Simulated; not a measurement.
## CH$_{6}$AlFOSSi: geometry relaxation (part 2 of 2)

The same run, continued: CH$_{6}$AlFOSSi; UKS B3LYP-D4/STO-3G. It belongs to a series of runs on one base structure; here: start relaxed.

Geometry of the input (Å):
```
F  -0.8325  -0.8328  1.1253
C  0.1599  -0.6748  0.2099
Si 1.7181  -1.1038  1.0777
O  0.3349  0.6588  -0.2660
Al -1.1620  1.0364  -1.4035
S  -3.0843  1.8978  -0.5233
H  0.0657  -1.4010  -0.6157
H  1.9961  -0.1602  2.2066
H  2.8802  -0.9807  0.1934
H  1.6694  -2.4806  1.6249
H  -1.0533  0.7715  -2.9333
H  -2.6153  3.2142  -0.6620
```

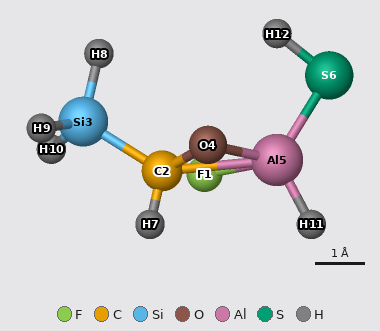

Figure 1. The geometry at step 17 of the log (ball-and-stick view, seen at a tilt; atoms are numbered from 1 in the order of the input).

Trajectory as extended XYZ, continued:
```
12
Properties=species:S:1:pos:R:3:forces:R:3 step=8 energy=-30839.32000
F    -1.1033   -0.8397    0.2982   -0.3174   0.6793  -0.7909
C     0.2975   -0.6632   -0.1084    0.3444   0.0952  -0.3217
Si    1.6894   -0.9699    1.2149   -0.2576   0.0165  -0.1796
O     0.3204    0.6681   -0.6227    0.7230   0.3653   0.2087
Al   -1.3050    0.8752   -1.2167   -0.5993  -1.3552   0.5391
S    -2.8425    1.9964   -0.2375    0.5265   0.4055  -0.1790
H     0.4425   -1.4471   -0.9248   -0.0610   0.0837   0.1589
H     1.7509    0.0751    2.2109   -0.0697  -0.0124  -0.0425
H     2.9126   -0.9946    0.4454    0.0040   0.0101   0.0870
H     1.5108   -2.2552    1.8537   -0.0475   0.0399  -0.0150
H    -1.5207    0.3652   -2.6260   -0.0312  -0.0455   0.3591
H    -2.0754    3.1345   -0.2530   -0.2144  -0.2825   0.1759
12
Properties=species:S:1:pos:R:3:forces:R:3 step=9 energy=-30839.73292
F    -1.0963   -0.8213    0.1466   -0.4998   0.7855  -0.7421
C     0.3411   -0.6341   -0.1770    0.5247   0.1736  -0.3180
Si    1.6553   -0.9471    1.2203   -0.2228   0.0049  -0.1723
O     0.3514    0.6987   -0.6731    0.5571   0.3366   0.1476
Al   -1.3309    0.8092   -1.1761   -0.4397  -1.4564   0.6393
S    -2.7951    2.0223   -0.1978    0.4386   0.3116  -0.1622
H     0.5212   -1.4170   -0.9845   -0.0846   0.0665   0.1122
H     1.6821    0.1133    2.2010   -0.0705  -0.0077  -0.0448
H     2.9092   -0.9970    0.5031    0.0043   0.0104   0.0955
H     1.4319   -2.2202    1.8692   -0.0597   0.0363  -0.0301
H    -1.6191    0.2214   -2.5386   -0.0059  -0.0157   0.3349
H    -1.9740    3.1166   -0.1589   -0.1418  -0.2455   0.1399
12
Properties=species:S:1:pos:R:3:forces:R:3 step=10 energy=-30839.94500
F    -1.1183   -0.7059   -0.0083   -0.2212  -1.8436   1.4163
C     0.3841   -0.5872   -0.2291    0.8080   0.5323  -0.3394
Si    1.6287   -0.9377    1.2172   -0.1236   0.0148  -0.0253
O     0.3977    0.7444   -0.7028    0.0320  -0.0029   0.0274
Al   -1.3588    0.6773   -1.0835   -0.2884   1.4074  -1.2706
S    -2.7583    2.0233   -0.1853    0.1266   0.0650  -0.0093
H     0.5468   -1.3861   -1.0179   -0.1567   0.0078  -0.0160
H     1.6391    0.1271    2.1917   -0.0954   0.0102  -0.0303
H     2.9071   -1.0002    0.5435   -0.0507   0.0084   0.0485
H     1.3813   -2.2054    1.8658   -0.1185   0.0060  -0.0524
H    -1.6680    0.1170   -2.4447    0.0161  -0.0840   0.2015
H    -1.9046    3.0783   -0.1124    0.0719  -0.1215   0.0496
12
Properties=species:S:1:pos:R:3:forces:R:3 step=11 energy=-30840.11611
F    -1.0354   -0.7811    0.0001    0.3235  -0.1594   0.3893
C     0.4679   -0.5190   -0.3205   -0.2012  -0.6203   0.5476
Si    1.5945   -0.9047    1.2064    0.1429   0.1203  -0.2891
O     0.3986    0.7944   -0.7760   -0.3286   0.1237  -0.1467
Al   -1.3734    0.6508   -1.0829   -0.1861   0.3985  -0.4739
S    -2.6979    2.0381   -0.1526    0.0132   0.0578  -0.0430
H     0.5999   -1.3343   -1.0955    0.1907   0.1360  -0.1693
H     1.5443    0.1630    2.1755   -0.0421   0.0111  -0.0073
H     2.9184   -1.0120    0.6345    0.0142  -0.0216   0.1639
H     1.2214   -2.1596    1.8186   -0.0664   0.0155  -0.0665
H    -1.7681   -0.0326   -2.3584    0.0263   0.0724   0.0403
H    -1.7932    3.0417   -0.0152    0.1136  -0.1340   0.0548
12
Properties=species:S:1:pos:R:3:forces:R:3 step=12 energy=-30840.18180
F    -1.0268   -0.8061    0.0310    0.3561   0.2623  -0.2494
C     0.4558   -0.5188   -0.3332    0.0107  -0.2604   0.1941
Si    1.6062   -0.8675    1.1799   -0.0734  -0.0578   0.0899
O     0.3472    0.7962   -0.8006   -0.1070   0.0235  -0.0871
Al   -1.4106    0.6402   -1.1162   -0.1005  -0.1427   0.1037
S    -2.6790    2.0537   -0.1544    0.3455   0.2504  -0.0812
H     0.6276   -1.3157   -1.1229   -0.0573   0.0970  -0.0245
H     1.4990    0.2048    2.1411    0.0184  -0.0061  -0.0248
H     2.9788   -1.0157    0.7322   -0.2087   0.0453  -0.0175
H     1.1495   -2.1064    1.7744    0.0817   0.0603  -0.0145
H    -1.8109   -0.0583   -2.3791   -0.0309   0.0147   0.0556
H    -1.6600    2.9385    0.0818   -0.2346  -0.2864   0.0556
12
Properties=species:S:1:pos:R:3:forces:R:3 step=13 energy=-30840.22312
F    -1.0034   -0.8086    0.0119   -0.0126   0.1638  -0.2024
C     0.4626   -0.5194   -0.3554   -0.0698  -0.0398   0.0539
Si    1.5748   -0.8388    1.1878    0.0911  -0.0441  -0.0194
O     0.3383    0.7903   -0.8488    0.0469  -0.0248  -0.0325
Al   -1.4203    0.6286   -1.1427   -0.0335  -0.1424   0.1804
S    -2.6326    2.0747   -0.1638    0.2249   0.0860  -0.1225
H     0.6413   -1.3164   -1.1425    0.0428   0.0267   0.0429
H     1.4493    0.2485    2.1300   -0.0043  -0.0196  -0.0242
H     2.9483   -0.9778    0.7478   -0.1270   0.0319   0.0309
H     1.1281   -2.0777    1.7887    0.0481   0.0687  -0.0083
H    -1.8521   -0.0869   -2.3829   -0.0688   0.0188   0.0200
H    -1.5573    2.8284    0.2039   -0.1378  -0.1253   0.0810
12
Properties=species:S:1:pos:R:3:forces:R:3 step=14 energy=-30840.24843
F    -1.0096   -0.8127   -0.0155    0.0250   0.1055  -0.0655
C     0.4602   -0.5293   -0.3643    0.0196  -0.0027  -0.0945
Si    1.5662   -0.8182    1.1873   -0.0328   0.0213   0.0751
O     0.3432    0.7688   -0.8933   -0.0285  -0.0860   0.0440
Al   -1.4216    0.6186   -1.1648    0.0036  -0.0009   0.0306
S    -2.5956    2.1291   -0.2487    0.7702   0.4069   0.3521
H     0.6602   -1.3375   -1.1333   -0.0148  -0.0201   0.0303
H     1.4202    0.2783    2.1145    0.0076  -0.0009  -0.0101
H     2.9394   -0.9463    0.7590   -0.0174   0.0230  -0.0181
H     1.1322   -2.0504    1.8061    0.0289   0.0161  -0.0005
H    -1.9060   -0.0972   -2.3855   -0.0324   0.0286   0.0211
H    -1.5119    2.7415    0.3725   -0.7290  -0.4909  -0.3644
12
Properties=species:S:1:pos:R:3:forces:R:3 step=15 energy=-30840.27675
F    -1.0184   -0.8111   -0.0417   -0.0135   0.1276  -0.0277
C     0.4522   -0.5355   -0.3766    0.1548  -0.1547  -0.0186
Si    1.5463   -0.7912    1.1896    0.0006  -0.0115   0.0523
O     0.3542    0.7499   -0.9311   -0.0595  -0.0153  -0.0275
Al   -1.4118    0.6224   -1.1928    0.0054  -0.1196  -0.0112
S    -2.5332    2.1338   -0.2382    0.1806   0.2842   0.1962
H     0.6576   -1.3626   -1.1231    0.0180  -0.0169  -0.0007
H     1.3860    0.3148    2.1023   -0.0049   0.0122  -0.0062
H     2.9224   -0.9082    0.7668   -0.0192   0.0243  -0.0075
H     1.1277   -2.0212    1.8223    0.0174   0.0116   0.0060
H    -1.9413   -0.0864   -2.3982   -0.0026   0.0568  -0.0071
H    -1.4647    2.6399    0.4546   -0.2771  -0.1987  -0.1479
12
Properties=species:S:1:pos:R:3:forces:R:3 step=16 energy=-30840.29690
F    -1.0421   -0.7654   -0.0260    0.0847  -0.0703  -0.0273
C     0.4445   -0.5684   -0.3839   -0.1827   0.3256   0.0539
Si    1.5396   -0.7663    1.1890    0.0069  -0.0221   0.0457
O     0.3701    0.6909   -1.0043    0.1108  -0.0903   0.0653
Al   -1.4059    0.6302   -1.2185    0.0565   0.0198   0.0109
S    -2.4685    2.1959   -0.2770    0.1128   0.0577   0.1088
H     0.6183   -1.4331   -1.0823    0.0136  -0.2190  -0.1527
H     1.3273    0.3399    2.0897   -0.0074   0.0243   0.0038
H     2.9199   -0.8242    0.7691   -0.0105   0.0207  -0.0080
H     1.1770   -2.0081    1.8329    0.0064   0.0127   0.0035
H    -1.9534   -0.0325   -2.4363   -0.0663  -0.0411  -0.0438
H    -1.4500    2.4860    0.5814   -0.1249  -0.0180  -0.0602
12
Properties=species:S:1:pos:R:3:forces:R:3 step=17 energy=-30840.30134
F    -1.0460   -0.7687   -0.0511    0.0656  -0.0225  -0.0289
C     0.4434   -0.5934   -0.4020   -0.1045   0.1278   0.0044
Si    1.5219   -0.7435    1.1908    0.0221   0.0029   0.0035
O     0.3928    0.6477   -1.0583    0.0114  -0.1044   0.0396
Al   -1.3898    0.6344   -1.2404    0.0415   0.0352   0.0502
S    -2.4043    2.2150   -0.2649    0.2604   0.0814   0.2986
H     0.6146   -1.4870   -1.0739    0.0158  -0.0493  -0.0392
H     1.2715    0.3753    2.0685   -0.0106  -0.0137  -0.0171
H     2.9073   -0.7655    0.7814   -0.0283   0.0047   0.0145
H     1.1873   -1.9840    1.8534    0.0092   0.0252  -0.0025
H    -1.9920   -0.0021   -2.4505   -0.0069   0.0077   0.0047
H    -1.4298    2.4166    0.6810   -0.2757  -0.0950  -0.3277
12
Properties=species:S:1:pos:R:3:forces:R:3 step=18 energy=-30840.30515
F    -1.0425   -0.7833   -0.0654    0.0096   0.0298  -0.0115
C     0.4438   -0.5977   -0.4082    0.0066  -0.0685  -0.0266
Si    1.5141   -0.7381    1.1921    0.0103   0.0179   0.0015
O     0.3961    0.6428   -1.0623   -0.0566  -0.0264   0.0061
Al   -1.3876    0.6384   -1.2341   -0.0643  -0.0080  -0.0565
S    -2.3993    2.2123   -0.2444    0.2421  -0.0154   0.1681
H     0.6242   -1.4924   -1.0821    0.0145   0.0449   0.0307
H     1.2496    0.3855    2.0595   -0.0062  -0.0161  -0.0140
H     2.9016   -0.7521    0.7914   -0.0154   0.0017   0.0118
H     1.1838   -1.9749    1.8625    0.0052   0.0114  -0.0033
H    -2.0093    0.0130   -2.4420    0.0358   0.0114   0.0178
H    -1.3976    2.3912    0.6671   -0.1817   0.0172  -0.1241
12
Properties=species:S:1:pos:R:3:forces:R:3 step=19 energy=-30840.30817
F    -1.0413   -0.8065   -0.0855   -0.0322   0.0336  -0.0015
C     0.4425   -0.6057   -0.4177    0.0913  -0.1390  -0.0346
Si    1.5024   -0.7297    1.1915   -0.0097   0.0153   0.0073
O     0.3911    0.6341   -1.0702   -0.0612   0.0131  -0.0326
Al   -1.3926    0.6319   -1.2340   -0.0038  -0.0040  -0.0132
S    -2.3771    2.1977   -0.2049    0.0012  -0.0041  -0.0021
H     0.6394   -1.4985   -1.0918    0.0043   0.0715   0.0580
H     1.2168    0.3965    2.0485   -0.0015  -0.0107  -0.0084
H     2.8934   -0.7318    0.8052   -0.0032   0.0042   0.0021
H     1.1798   -1.9642    1.8687    0.0011  -0.0029  -0.0003
H    -2.0204    0.0183   -2.4451    0.0124   0.0324   0.0315
H    -1.3572    2.4026    0.6694    0.0012  -0.0093  -0.0062
12
Properties=species:S:1:pos:R:3:forces:R:3 step=20 energy=-30840.30997
F    -1.0416   -0.8147   -0.0964    0.0304   0.0108  -0.0062
C     0.4467   -0.6197   -0.4267   -0.0829  -0.0193   0.0039
Si    1.4936   -0.7207    1.1920    0.0059   0.0054   0.0211
O     0.3912    0.6108   -1.0963    0.0491   0.0284  -0.0253
Al   -1.3918    0.6324   -1.2350   -0.0286  -0.0348   0.0024
S    -2.3545    2.2001   -0.1886    0.0108  -0.0053   0.0016
H     0.6493   -1.5189   -1.0851    0.0072   0.0042  -0.0059
H     1.1773    0.4000    2.0445   -0.0064   0.0003  -0.0003
H     2.8882   -0.6942    0.8204   -0.0001   0.0032  -0.0030
H     1.1904   -1.9611    1.8678   -0.0012   0.0026  -0.0037
H    -2.0438    0.0421   -2.4434    0.0092   0.0085   0.0107
H    -1.3278    2.3888    0.6808    0.0067  -0.0038   0.0047
12
Properties=species:S:1:pos:R:3:forces:R:3 step=21 energy=-30840.31004
F    -1.0396   -0.8138   -0.0941    0.0086   0.0055  -0.0140
C     0.4474   -0.6197   -0.4275   -0.0664  -0.0088   0.0078
Si    1.4928   -0.7206    1.1918    0.0151   0.0024   0.0142
O     0.3916    0.6108   -1.0975    0.0391   0.0249  -0.0249
Al   -1.3919    0.6316   -1.2340   -0.0170  -0.0272   0.0019
S    -2.3534    2.2008   -0.1890    0.0079  -0.0050   0.0031
H     0.6494   -1.5188   -1.0863    0.0055   0.0007  -0.0027
H     1.1745    0.3991    2.0446   -0.0074   0.0026   0.0016
H     2.8878   -0.6929    0.8218    0.0015   0.0033  -0.0011
H     1.1893   -1.9619    1.8656   -0.0008   0.0005  -0.0002
H    -2.0443    0.0408   -2.4418    0.0064   0.0048   0.0093
H    -1.3268    2.3893    0.6805    0.0076  -0.0036   0.0049
12
Properties=species:S:1:pos:R:3:forces:R:3 step=22 energy=-30840.31183
F    -1.0399   -0.8316   -0.1180   -0.0004   0.0058  -0.0215
C     0.4476   -0.6402   -0.4452   -0.0472   0.0085   0.0197
Si    1.4715   -0.6988    1.1924    0.0210   0.0166   0.0095
O     0.3955    0.5763   -1.1415    0.0220   0.0141  -0.0277
Al   -1.3903    0.6292   -1.2397   -0.0093  -0.0216   0.0119
S    -2.3001    2.1990   -0.1471    0.0155  -0.0232  -0.0067
H     0.6630   -1.5512   -1.0833   -0.0019   0.0125   0.0047
H     1.0996    0.4175    2.0306    0.0072  -0.0301  -0.0188
H     2.8726   -0.6275    0.8470   -0.0335   0.0021   0.0055
H     1.1960   -1.9451    1.8699    0.0026   0.0111   0.0005
H    -2.0808    0.0715   -2.4432    0.0197   0.0118   0.0294
H    -1.2578    2.3459    0.7122    0.0043  -0.0075  -0.0065
12
Properties=species:S:1:pos:R:3:forces:R:3 step=23 energy=-30840.31281
F    -1.0421   -0.8485   -0.1421   -0.0028   0.0098  -0.0212
C     0.4459   -0.6569   -0.4605   -0.0166   0.0184   0.0200
Si    1.4495   -0.6780    1.1928    0.0203   0.0341   0.0076
O     0.3979    0.5456   -1.1828   -0.0057  -0.0097  -0.0087
Al   -1.3888    0.6271   -1.2450    0.0011  -0.0121   0.0173
S    -2.2496    2.1913   -0.1037    0.0339  -0.0315  -0.0071
H     0.6752   -1.5779   -1.0787   -0.0028   0.0131   0.0048
H     1.0306    0.4324    2.0182    0.0172  -0.0460  -0.0308
H     2.8535   -0.5648    0.8678   -0.0546  -0.0024   0.0075
H     1.2024   -1.9275    1.8761    0.0020   0.0165  -0.0062
H    -2.1116    0.1007   -2.4439    0.0220   0.0154   0.0342
H    -1.1859    2.3012    0.7358   -0.0141  -0.0056  -0.0173
12
Properties=species:S:1:pos:R:3:forces:R:3 step=24 energy=-30840.31329
F    -1.0437   -0.8578   -0.1538    0.0020   0.0141  -0.0145
C     0.4446   -0.6631   -0.4658   -0.0026   0.0203   0.0108
Si    1.4391   -0.6680    1.1934    0.0076   0.0169  -0.0022
O     0.3985    0.5330   -1.1993   -0.0184  -0.0151   0.0046
Al   -1.3879    0.6258   -1.2457    0.0030  -0.0077   0.0063
S    -2.2288    2.1843   -0.0831    0.0167  -0.0252  -0.0156
H     0.6819   -1.5873   -1.0756    0.0008   0.0042   0.0029
H     1.0038    0.4390    2.0137    0.0115  -0.0294  -0.0216
H     2.8421   -0.5391    0.8735   -0.0355  -0.0021   0.0072
H     1.2031   -1.9183    1.8786    0.0031   0.0126  -0.0027
H    -2.1227    0.1153   -2.4431    0.0119   0.0073   0.0191
H    -1.1530    2.2810    0.7412   -0.0001   0.0041   0.0058
12
Properties=species:S:1:pos:R:3:forces:R:3 step=25 energy=-30840.31329
F    -1.0453   -0.8707   -0.1722    0.0071   0.0002  -0.0030
C     0.4439   -0.6732   -0.4754   -0.0024   0.0233  -0.0085
Si    1.4231   -0.6541    1.1925    0.0019   0.0076  -0.0011
O     0.3990    0.5129   -1.2261   -0.0037  -0.0299   0.0175
Al   -1.3861    0.6228   -1.2494    0.0341   0.0059   0.0327
S    -2.1934    2.1731   -0.0538   -0.0367   0.0172  -0.0084
H     0.6930   -1.6024   -1.0716    0.0003  -0.0071  -0.0058
H     0.9640    0.4496    2.0017   -0.0011  -0.0008  -0.0016
H     2.8250   -0.5030    0.8832   -0.0028  -0.0019   0.0000
H     1.2037   -1.9029    1.8853   -0.0026   0.0029  -0.0052
H    -2.1392    0.1338   -2.4428   -0.0068   0.0077   0.0014
H    -1.1107    2.2589    0.7626    0.0128  -0.0251  -0.0179
12
Properties=species:S:1:pos:R:3:forces:R:3 step=26 energy=-30840.31357
F    -1.0444   -0.8711   -0.1729    0.0008   0.0009   0.0019
C     0.4446   -0.6738   -0.4759    0.0040   0.0078  -0.0100
Si    1.4225   -0.6528    1.1923   -0.0015   0.0016   0.0014
O     0.4000    0.5115   -1.2272   -0.0063  -0.0138   0.0121
Al   -1.3847    0.6241   -1.2474   -0.0009   0.0022   0.0013
S    -2.1943    2.1741   -0.0535    0.0053  -0.0017   0.0011
H     0.6941   -1.6036   -1.0714   -0.0007  -0.0018  -0.0030
H     0.9623    0.4518    1.9990   -0.0023   0.0054   0.0035
H     2.8244   -0.5023    0.8844    0.0056  -0.0003  -0.0023
H     1.2021   -1.9005    1.8864   -0.0026  -0.0009  -0.0023
H    -2.1414    0.1388   -2.4399    0.0007  -0.0014  -0.0051
H    -1.1085    2.2487    0.7601   -0.0022   0.0020   0.0015
```

Summary:

- outcome: converged
- total energy: −30840.3138 eV
- mean-field energy: −30839.8085 eV
- largest force (length of the vector) at the end: 0.019 eV/Å
- hardware: 1 thread of an Arm (aarch64) CPU, shared host
- wall time: 5.2 min
- peak memory: 0.26 GiB
